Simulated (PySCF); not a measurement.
# doublet C3H2O+ at 6 levels

Aim: a comparison of 6 runs (U-r2SCAN/def2-SVPD, UBHLYP/def2-SVPD, UBLYP/def2-SVPD, UPBE/def2-SVPD, USVWN5/def2-SVPD, UCCSD(T)/def2-SVPD) of doublet C3H2O+. The job is set up through a Python script.

The results are computed with PySCF 2.14.0.

## (1) The molecule

The species is C3H2O+ (6 atoms), meant as a doublet with charge +1. SMILES of the parent species: `O=c1cc1`. The coordinates come from a PBE0-D4/def2-TZVP relaxation. That shape belongs to the parent species and isn't relaxed for this state.

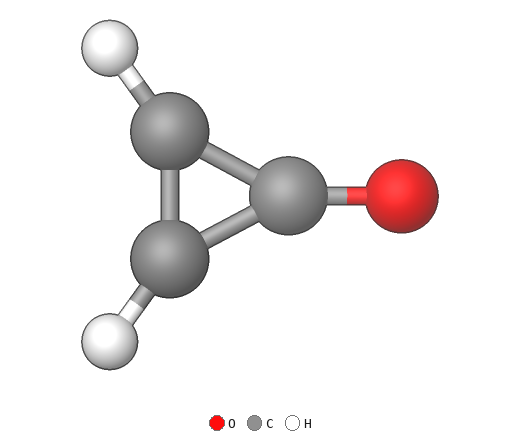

The structure, seen from a chosen angle (oxygen red, carbon grey, hydrogen white).

## (2) The energy at U-r2SCAN/def2-SVPD (run 1)

Contents of calc.py:

```python
from pyscf import gto, dft

mol = gto.Mole()
mol.atom = '''
O     -0.036680    -3.516327     1.609688
C     -0.015231    -1.460626     0.668623
C      1.113238     0.433484    -0.873564
C     -1.098687     0.963571     0.234043
H      2.573278     1.177696    -2.098579
H     -2.535899     2.402201     0.459827
'''
mol.basis = 'def2-svpd'
mol.spin = 1
mol.charge = 1
mol.verbose = 3
mol.max_memory = 1860
mol.unit = 'bohr'
mol.build()

ks = dft.UKS(mol, xc='r2scan')
ks.grids.level = 5
ks.conv_tol = 1e-10
ks.kernel()
if not ks.converged:
    ks = ks.newton().run(ks.mo_coeff, ks.mo_occ)

etot = ks.e_tot
print('E(%s) = %.9f' % ('R2SCAN', etot))
```

Started as:

```console
$ OMP_NUM_THREADS=1 python calc.py
```

Standard output:

```text
WARN: HOMO -0.311966870206201 >= LUMO -0.311966870206199

converged SCF energy = -190.056725388837  <S^2> = 0.7575128  2S+1 = 2.0074987
E(R2SCAN) = -190.056725389
```

It took 82 s on 1 thread of Arm Neoverse V1, shared host; peak memory 0.56 GiB.

## (3) The energy at UBHLYP/def2-SVPD (run 2)

Contents of job.py:

```python
from pyscf import gto, dft

molecule = gto.M(
    atom='''
O       -0.019410      -1.860760       0.851810
C       -0.008060      -0.772930       0.353820
C        0.589100       0.229390      -0.462270
C       -0.581400       0.509900       0.123850
H        1.361720       0.623210      -1.110520
H       -1.341940       1.271190       0.243330
''',
    verbose=3,
    charge=1,
    basis='def2-svpd',
    max_memory=1860,
    spin=1,
)

calc0 = dft.UKS(molecule, xc='bhandhlyp')
calc0.grids.level = 5
calc0.conv_tol = 1e-10
calc0.kernel()
if not calc0.converged:
    calc0 = calc0.newton().run(calc0.mo_coeff, calc0.mo_occ)

e_tot = calc0.e_tot
print(f'total energy: {e_tot:.8f} hartree')
```

Started as:

```console
$ OMP_NUM_THREADS=1 python job.py
```

Standard output:

```text
WARN: HOMO -0.296086991660834 >= LUMO -0.296086991660833

converged SCF energy = -190.051535197957  <S^2> = 0.76353546  2S+1 = 2.01349
total energy: -190.05153520 hartree
```

Run time: 36 s. Hardware: 1 thread of Arm Neoverse V1, shared host; peak memory 0.51 GiB.

Runs 3 to 5 aren't shown in full; the table further down has their settings and results.

## (4) A single-point energy at UCCSD(T)/def2-SVPD (run 6)

Contents of calc.py:

```python
from pyscf import gto, scf, cc

mol = gto.M(
    atom=[
    ('O', (-0.019410, -1.860760, 0.851810)),
    ('C', (-0.008060, -0.772930, 0.353820)),
    ('C', (0.589100, 0.229390, -0.462270)),
    ('C', (-0.581400, 0.509900, 0.123850)),
    ('H', (1.361720, 0.623210, -1.110520)),
    ('H', (-1.341940, 1.271190, 0.243330)),
],
    basis='def2-svpd',
    max_memory=1860,
    spin=1,
    verbose=3,
    charge=1,
)

mf = scf.UHF(mol)
mf.conv_tol = 1e-10
mf.kernel()
if not mf.converged:
    mf = mf.newton().run(mf.mo_coeff, mf.mo_occ)

mycc = cc.CCSD(mf, frozen=4)
mycc.kernel()
e_t = mycc.ccsd_t()
e_tot = mycc.e_tot + e_t
print(f'total energy: {e_tot:.8f} hartree')
```

Started as:

```console
$ OMP_NUM_THREADS=1 python calc.py
```

Standard output:

```text
converged SCF energy = -189.091070173108  <S^2> = 0.77642211  2S+1 = 2.0262498
E(UCCSD) = -189.6399308386867  E_corr = -0.5488606655783231
UCCSD(T) correction = -0.0244804960267991
total energy: -189.66441133 hartree
```

Run time: 4.2 min. Hardware: 1 thread of Arm Neoverse V1, shared host; peak memory 3.6 GiB.

## (5) Overview of the runs

```csv
run,level,integration grid,frozen core orbitals,energy (Eh),HOMO energy (eV),LUMO energy (eV),⟨S²⟩,wall time
1,U-r2SCAN/def2-SVPD,5,–,-190.056725,-15.42,-13.04,0.758,82 s
2,UBHLYP/def2-SVPD,5,–,-190.051535,-17.86,-10.51,0.764,36 s
3,UBLYP/def2-SVPD,5,–,-190.119874,-14.80,-13.30,0.753,32 s
4,UPBE/def2-SVPD,5,–,-189.948029,-14.93,-13.43,0.753,32 s
5,USVWN5/def2-SVPD,5,–,-188.569932,-14.95,-13.78,0.752,22 s
6,UCCSD(T)/def2-SVPD,–,4,-189.664411,-19.43,-6.08,0.776,4.2 min
```

## (6) What came out

```
                                                         quantity          value
                                              run 6: total energy  -189.66441 Eh
run 6: HOMO energy (Hartree–Fock orbitals) (highest over α and β)      -19.43 eV
 run 6: LUMO energy (Hartree–Fock orbitals) (lowest over α and β)       -6.08 eV
               run 6: correlation energy (4 core orbitals frozen)     -573.3 mEh
                                            run 6: (T) correction     -24.48 mEh
                         run 6: ⟨S²⟩ of the reference determinant          0.776
                                             run 6: T1 diagnostic          0.033
```

**Reading.** Totals of different functionals can't be ranked against each other. All runs together took 7.6 min, the longest 4.2 min.
